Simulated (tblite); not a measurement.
# TiH2IO2F (SMILES [OH][Ti]([OH])([F])[I]) at GFN1-xTB

Aim: the vertical singlet–triplet gap of TiH2IO2F at GFN1-xTB, from 2 runs. 

The calculation is run with tblite 0.8.0.

7 further runs of the same task are left out: 1 that didn't finish, 6 set aside as unsound or not needed.

## Step 1: The structure to begin with

TiH2IO2F has 7 atoms, charge 0, and is taken as a singlet. As SMILES, `[OH][Ti]([OH])([F])[I]`. The shape comes from a force field and isn't a relaxed structure. This is one conformer, not always the lowest.

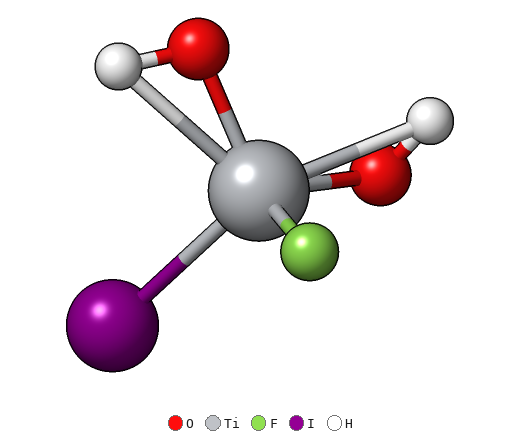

The structure, seen from a chosen angle (oxygen red, titanium light grey, fluorine green, iodine purple, hydrogen white).

## Step 2: The energy at GFN1-xTB

The input, job.py:

```python
# GFN1-xTB single point with ASE
import json
import numpy as np
from ase.io.zmatrix import parse_zmatrix
from tblite.ase import TBLite
from ase.units import Hartree
from ase.units import Debye

atoms = parse_zmatrix("""
O
Ti 1 1.941549
O 2 1.933419 1 107.90766
F 2 1.889109 3 107.51556 1 -120.22028
I 2 2.722097 4 109.12764 3 118.5894
H 1 1.064278 2 102.9039 4 -83.25603
H 3 0.99588 2 108.02227 4 -65.91283
""")
start = atoms.get_positions()

atoms.calc = TBLite(method="GFN1-xTB", multiplicity=1, spin_polarization=1.0)
print(f"Energy: {atoms.get_potential_energy() / Hartree:.6f} Eh")
print(f"Dipole: {np.linalg.norm(atoms.get_dipole_moment()) / Debye:.4f} D")
for a, q in zip(atoms, atoms.get_charges()):
    print(f"{a.symbol}{a.index + 1} {q:+.4f}")
json.dump(dict(energy=atoms.get_potential_energy(), forces=atoms.get_forces().tolist(), dipole=atoms.get_dipole_moment().tolist(), charges=atoms.get_charges().tolist(),
               symbols=atoms.get_chemical_symbols(), start=start.tolist(), final=atoms.positions.tolist()), open("results.json", "w"))
```

Started as:

```console
$ python job.py
```

The program printed:

```text
------------------------------------------------------------
  cycle        total energy    energy error   density error
------------------------------------------------------------
      1     -18.85963349857  -1.8891214E+01   6.4178845E-01
      2     -24.94829817034  -6.0886647E+00   1.5806105E+00
      3     -20.43975699307   4.5085412E+00   4.0400098E-01
      4     -20.46438113134  -2.4624138E-02   2.9747528E-01
      5     -20.81731768382  -3.5293655E-01   2.0372598E-01
      6     -20.82607534059  -8.7576568E-03   1.6711707E-01
      7     -20.87582762897  -4.9752288E-02   1.4351261E-01
      8     -20.94485879785  -6.9031169E-02   6.6926586E-02
      9     -20.96318670388  -1.8327906E-02   1.4593230E-03
     10     -20.96316548943   2.1214453E-05   2.9424306E-03
     11     -20.96313697868   2.8510747E-05   3.8237600E-03
     12     -20.96319232919  -5.5350511E-05   1.0213018E-03
     13     -20.96319271014  -3.8094592E-07   9.6351737E-04
     14     -20.96319620083  -3.4906897E-06   9.3701735E-05
     15     -20.96319623950  -3.8674237E-08   2.7059109E-05
     16     -20.96319624196  -2.4566162E-09   1.0913181E-05
------------------------------------------------------------

 total:                                   0.007 sec
Energy: -20.963196 Eh
Dipole: 2.1803 D
O1 -0.6191
Ti2 +0.9603
O3 -0.6239
F4 -0.3977
I5 -0.0338
H6 +0.3432
H7 +0.3710
```

It took 0.5 s on 1 thread of Arm Neoverse V2, shared host.

## Step 3: The triplet

The input, run.py:

```python
import json
import numpy as np
from ase.io.zmatrix import parse_zmatrix
from tblite.ase import TBLite
from ase.units import Hartree
from ase.units import Debye

system = parse_zmatrix("""
O
Ti 1 1.941549
O 2 1.933419 1 107.90766
F 2 1.889109 3 107.51556 1 -120.22028
I 2 2.722097 4 109.12764 3 118.5894
H 1 1.064278 2 102.9039 4 -83.25603
H 3 0.99588 2 108.02227 4 -65.91283
""")
start = system.get_positions()

system.calc = TBLite(method="GFN1-xTB", multiplicity=3, spin_polarization=1.0)
print(f"E: {system.get_potential_energy() / Hartree:.6f} Eh")
print(f"Dipole: {np.linalg.norm(system.get_dipole_moment()) / Debye:.4f} D")
print("Charges:", np.round(system.get_charges(), 4))
json.dump(dict(energy=system.get_potential_energy(), forces=system.get_forces().tolist(), dipole=system.get_dipole_moment().tolist(), charges=system.get_charges().tolist(),
               symbols=system.get_chemical_symbols(), start=start.tolist(), final=system.positions.tolist()), open("results.json", "w"))
```

Started as:

```console
$ python run.py
```

The program printed:

```text
------------------------------------------------------------
  cycle        total energy    energy error   density error
------------------------------------------------------------
      1     -19.56663941316  -1.9598220E+01   6.1116298E-01
      2     -19.34698437128   2.1965504E-01   4.7798631E-01
      3     -19.81535875600  -4.6837438E-01   4.0532509E-01
      4     -20.63014723661  -8.1478848E-01   2.4964884E-01
      5     -20.64820461762  -1.8057381E-02   2.5332248E-01
      6     -20.66505910050  -1.6854483E-02   2.4380499E-01
      7     -20.66029832758   4.7607729E-03   2.4664051E-01
      8     -20.72942772662  -6.9129399E-02   1.9049509E-01
      9     -20.75320015640  -2.3772430E-02   2.1007186E-01
     10     -20.78435763178  -3.1157475E-02   1.7949781E-01
     11     -20.79817862987  -1.3820998E-02   1.5892704E-01
     12     -20.72540988899   7.2768741E-02   2.1479293E-01
     13     -20.74558955801  -2.0179669E-02   1.8085689E-01
     14     -20.83226624849  -8.6676690E-02   9.9107645E-02
     15     -20.68739683817   1.4486941E-01   2.1937923E-01
     16     -20.77676539598  -8.9368558E-02   1.5454721E-01
     17     -20.79640199092  -1.9636595E-02   1.3412406E-01
     18     -20.85144526790  -5.5043277E-02   4.9080673E-02
     19     -20.84990523904   1.5400289E-03   5.5915315E-02
     20     -20.83671754773   1.3187691E-02   8.4378207E-02
     21     -20.85122636837  -1.4508821E-02   5.1282885E-02
     22     -20.85443732986  -3.2109615E-03   3.8094039E-02
     23     -20.85616794871  -1.7306188E-03   3.0333554E-02
     24     -20.85806161518  -1.8936665E-03   1.6324203E-02
     25     -20.85812443225  -6.2817071E-05   1.5914360E-02
     26     -20.85876945238  -6.4502013E-04   5.8608538E-03
     27     -20.85867926469   9.0187694E-05   8.1141965E-03
     28     -20.85885915512  -1.7989044E-04   2.3063081E-03
     29     -20.85882402196   3.5133162E-05   4.1580700E-03
     30     -20.85887065759  -4.6635631E-05   1.3087384E-03
     31     -20.85886206231   8.5952836E-06   2.1510238E-03
     32     -20.85887524174  -1.3179428E-05   5.0753335E-04
     33     -20.85887372492   1.5168213E-06   8.7577393E-04
     34     -20.85887600364  -2.2787230E-06   1.3363556E-04
     35     -20.85887602137  -1.7735989E-08   1.0020144E-04
     36     -20.85887604956  -2.8181788E-08   3.7371520E-05
     37     -20.85887604819   1.3655530E-09   4.2663977E-05
     38     -20.85887605327  -5.0763234E-09   1.0999048E-05
------------------------------------------------------------

 total:                                   0.015 sec
E: -20.858876 Eh
Dipole: 4.0127 D
Charges: [-0.5868  0.6656 -0.5913 -0.3519  0.1492  0.3423  0.3728]
```

Run time: 0.52 s. Hardware: 1 thread of Arm Neoverse V2, shared host.

## Step 4: Results

At GFN1-xTB:

```
                                        quantity         value
                           singlet: total energy  -20.96320 Eh
                          singlet: dipole moment        2.18 D
               singlet: largest force on an atom    4.077 eV/Å
                           triplet: total energy  -20.85888 Eh
                          triplet: dipole moment        4.01 D
               triplet: largest force on an atom    3.736 eV/Å
vertical energy of the triplet above the singlet      2.839 eV
```

**Reading.** At this shape the triplet lies 2.84 eV (65 kcal/mol) above the singlet. The largest force (singlet) is 4.08 eV/Å: the shape isn't a stationary point for this species at this level. Mulliken charges (triplet) run from -0.59 on O3 to +0.67 on Ti2.
